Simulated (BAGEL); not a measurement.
# GaSiH4OF (SMILES [F][GaH][O][SiH3]) at RI-MP2/6-31G(d) (density fitting with cc-pvqz-jkfit, spherical functions)

What is the energy change on altering one bond length of GaSiH4OF at RI-MP2/6-31G* (density fitting with cc-pvqz-jkfit, spherical functions)? 

The results are computed with BAGEL 1.2.2.

4 further runs of the same task are left out: 3 that didn't finish, 1 set aside as unsound or not needed.

**1. The molecule**

GaSiH4OF has 8 atoms, charge 0, and is taken as a singlet. SMILES: `[F][GaH][O][SiH3]`. Geometry: relaxed at PBE0-D4/def2-TZVP. This is one conformer, not always the lowest.

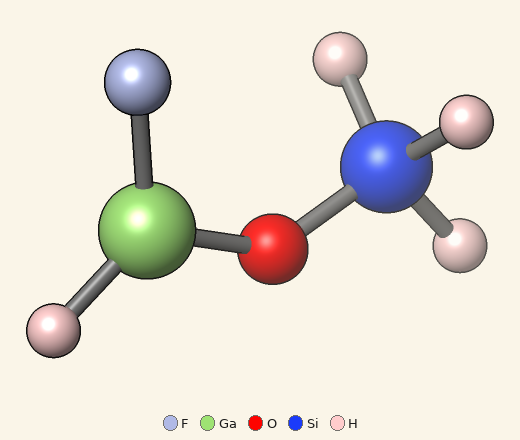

Viewed from a chosen angle; fluorine light blue, gallium green, oxygen red, silicon blue, hydrogen pink.

**2. A single-point energy at RI-MP2/6-31G(d) (density fitting with cc-pvqz-jkfit, spherical functions)**

Input file calc.json:

```json
{ "bagel" : [

{
  "title" : "molecule",
  "basis" : "6-31gs.json",
  "df_basis" : "cc-pvqz-jkfit",
  "angstrom" : true,
  "geometry" : [
    { "atom" : "F", "xyz" : [    0.857100,    1.472000,    1.846200 ] },
    { "atom" : "Ga", "xyz" : [    1.323900,    1.220200,    0.177500 ] },
    { "atom" : "O", "xyz" : [    0.322200,    0.024800,   -0.644000 ] },
    { "atom" : "Si", "xyz" : [   -0.952800,   -0.945800,   -0.299100 ] },
    { "atom" : "H", "xyz" : [    2.493100,    1.984200,   -0.463100 ] },
    { "atom" : "H", "xyz" : [   -1.287500,   -1.717200,   -1.523200 ] },
    { "atom" : "H", "xyz" : [   -0.618600,   -1.894300,    0.796900 ] },
    { "atom" : "H", "xyz" : [   -2.137300,   -0.143800,    0.108800 ] }
  ]
},
{ "title" : "hf" },
{ "title" : "mp2", "ncore" : 16 }

]}
```

The basis set 6-31G* is read from a file made from the Basis Set Exchange's data (not shown).

Run with:

```
$ BAGEL_NUM_THREADS=1 BAGEL calc.json > calc.out
```

What it wrote:

```text
* using 1 threads per process

  ===============================================================
  ===============================================================

  *** Geometry ***

  { "atom" : "F", "xyz" : [      1.619684,      2.781677,      3.488812 ] },
  { "atom" : "Ga", "xyz" : [      2.501808,      2.305844,      0.335426 ] },
  { "atom" : "O", "xyz" : [      0.608870,      0.046865,     -1.216984 ] },
  { "atom" : "Si", "xyz" : [     -1.800531,     -1.787303,     -0.565217 ] },
  { "atom" : "H", "xyz" : [      4.711276,      3.749595,     -0.875132 ] },
  { "atom" : "H", "xyz" : [     -2.433022,     -3.245038,     -2.878431 ] },
  { "atom" : "H", "xyz" : [     -1.168985,     -3.579708,      1.505923 ] },
  { "atom" : "H", "xyz" : [     -4.038912,     -0.271743,      0.205602 ] },

  Number of auxiliary basis functions:      782

  Since a DF basis is specified, we compute 2- and 3-index integrals:
    o Being stored without compression. Storage requirement is 0.046 GB

  Number of basis functions:       86
  Number of electrons      :       66

    * METHOD: MOLECULE                             0.54

  *** RHF ***

  === Nuclear Repulsion ===
   350.5436075742

      * DIIS with orbital gradients will be used.

  === RHF iteration (6-31gs.json) ===
      0      -2388.29141339          0.02350531           0.14
      1      -2388.45373013          0.01787865           0.14
      2      -2388.60920558          0.00126082           0.13
      3      -2388.61059152          0.00053330           0.13
      4      -2388.61074816          0.00009778           0.13
      5      -2388.61075703          0.00002046           0.13
      6      -2388.61075747          0.00001110           0.13
      7      -2388.61075755          0.00000317           0.13
      8      -2388.61075757          0.00000123           0.13
      9      -2388.61075757          0.00000041           0.14
     10      -2388.61075757          0.00000019           0.14
     11      -2388.61075757          0.00000007           0.13
     12      -2388.61075757          0.00000003           0.13
     13      -2388.61075757          0.00000001           0.15
     14      -2388.61075757          0.00000001           0.13
    * SCF iteration converged.

    * Permanent dipole moment:
           (   -0.464546,    -0.206500,     0.502818) a.u.

    * METHOD: HF                                   2.30

  *** RHF ***

  === Nuclear Repulsion ===
   350.5436075742

      * DIIS with orbital gradients will be used.

  === RHF iteration (6-31gs.json) ===
      0      -2388.61075757          0.00000000           0.13
    * SCF iteration converged.

    * Permanent dipole moment:
           (   -0.464546,    -0.206500,     0.502819) a.u.

  === DF-MP2 calculation ===

    * freezing 16 orbitals
    * 3-index integral transformation done
    * assembly done

      MP2 correlation energy:   -0.6674840486      0.06

      MP2 total energy:       -2389.2782416165

    * METHOD: MP2                                  0.39

  ===============================================================
```

Run time: 3.6 s. Hardware: 1 thread of Intel Xeon 6975P-C (Granite Rapids), shared host; peak memory 0.2 GiB.

**3. The distorted shape at the same level**

Input file input.json:

```json
{ "bagel": [

{
  "title": "molecule",
  "basis": "6-31gs.json",
  "df_basis": "cc-pvqz-jkfit",
  "angstrom": "true",
  "geometry": [
    { "atom": "F", "xyz": [    1.048378,    1.617611,    1.794457 ] },
    { "atom": "Ga", "xyz": [    1.515178,    1.365811,    0.125757 ] },
    { "atom": "O", "xyz": [    0.513478,    0.170411,   -0.695743 ] },
    { "atom": "Si", "xyz": [   -0.952800,   -0.945800,   -0.299100 ] },
    { "atom": "H", "xyz": [    2.684378,    2.129811,   -0.514843 ] },
    { "atom": "H", "xyz": [   -1.287500,   -1.717200,   -1.523200 ] },
    { "atom": "H", "xyz": [   -0.618600,   -1.894300,    0.796900 ] },
    { "atom": "H", "xyz": [   -2.137300,   -0.143800,    0.108800 ] }
  ]
},
{
  "title": "hf"
},
{
  "title": "mp2",
  "ncore": 16
}

]}
```

The basis set 6-31G* is read from a file made from the Basis Set Exchange's data (not shown).

Run with:

```
$ BAGEL_NUM_THREADS=1 BAGEL input.json > input.out
```

What it wrote:

```text
* using 1 threads per process

  ===============================================================
  ===============================================================

  *** Geometry ***

  { "atom" : "F", "xyz" : [      1.981147,      3.056842,      3.391032 ] },
  { "atom" : "Ga", "xyz" : [      2.863271,      2.581009,      0.237646 ] },
  { "atom" : "O", "xyz" : [      0.970333,      0.322030,     -1.314764 ] },
  { "atom" : "Si", "xyz" : [     -1.800531,     -1.787303,     -0.565217 ] },
  { "atom" : "H", "xyz" : [      5.072739,      4.024759,     -0.972912 ] },
  { "atom" : "H", "xyz" : [     -2.433022,     -3.245038,     -2.878431 ] },
  { "atom" : "H", "xyz" : [     -1.168985,     -3.579708,      1.505923 ] },
  { "atom" : "H", "xyz" : [     -4.038912,     -0.271743,      0.205602 ] },

  Number of auxiliary basis functions:      782

  Since a DF basis is specified, we compute 2- and 3-index integrals:
    o Being stored without compression. Storage requirement is 0.046 GB

  Number of basis functions:       86
  Number of electrons      :       66

    * METHOD: MOLECULE                             0.59

  *** RHF ***

  === Nuclear Repulsion ===
   338.8977940624

      * DIIS with orbital gradients will be used.

  === RHF iteration (6-31gs.json) ===
      0      -2388.23771106          0.02447932           0.16
      1      -2388.38479385          0.02005398           0.17
      2      -2388.58224834          0.00161739           0.13
      3      -2388.58392621          0.00087343           0.14
      4      -2388.58437995          0.00010513           0.15
      5      -2388.58438972          0.00002857           0.13
      6      -2388.58439024          0.00001303           0.15
      7      -2388.58439040          0.00000339           0.14
      8      -2388.58439042          0.00000136           0.16
      9      -2388.58439042          0.00000046           0.14
     10      -2388.58439042          0.00000024           0.14
     11      -2388.58439042          0.00000008           0.15
     12      -2388.58439042          0.00000003           0.15
     13      -2388.58439042          0.00000001           0.16
     14      -2388.58439042          0.00000001           0.16
    * SCF iteration converged.

    * Permanent dipole moment:
           (   -0.010021,     0.169236,     0.454950) a.u.

    * METHOD: HF                                   2.55

  *** RHF ***

  === Nuclear Repulsion ===
   338.8977940624

      * DIIS with orbital gradients will be used.

  === RHF iteration (6-31gs.json) ===
      0      -2388.58439042          0.00000000           0.14
    * SCF iteration converged.

    * Permanent dipole moment:
           (   -0.010021,     0.169236,     0.454950) a.u.

  === DF-MP2 calculation ===

    * freezing 16 orbitals
    * 3-index integral transformation done
    * assembly done

      MP2 correlation energy:   -0.6753987736      0.06

      MP2 total energy:       -2389.2597891929

    * METHOD: MP2                                  0.36

  ===============================================================
```

Wall time 3.9 s (1 thread of Intel Xeon 6975P-C (Granite Rapids), shared host); peak memory 0.2 GiB.

**4. Outcome**

At RI-MP2/6-31G* (density fitting with cc-pvqz-jkfit, spherical functions), 16 core orbitals frozen:

```
                                                          quantity           value
                                         first shape: total energy  -2389.27824 Eh
         first shape: correlation energy (16 core orbitals frozen)      -667.5 mEh
                                     distorted shape: total energy  -2389.25979 Eh
     distorted shape: correlation energy (16 core orbitals frozen)      -675.4 mEh
energy change with the O3–Si4 bond stretched from 1.639 to 1.885 Å        0.502 eV
```

What this shows: With the O3–Si4 bond stretched from 1.639 to 1.885 Å the energy rises by 0.50 eV (11.6 kcal/mol). The first shape isn't relaxed at this level, so the change isn't measured from a minimum.
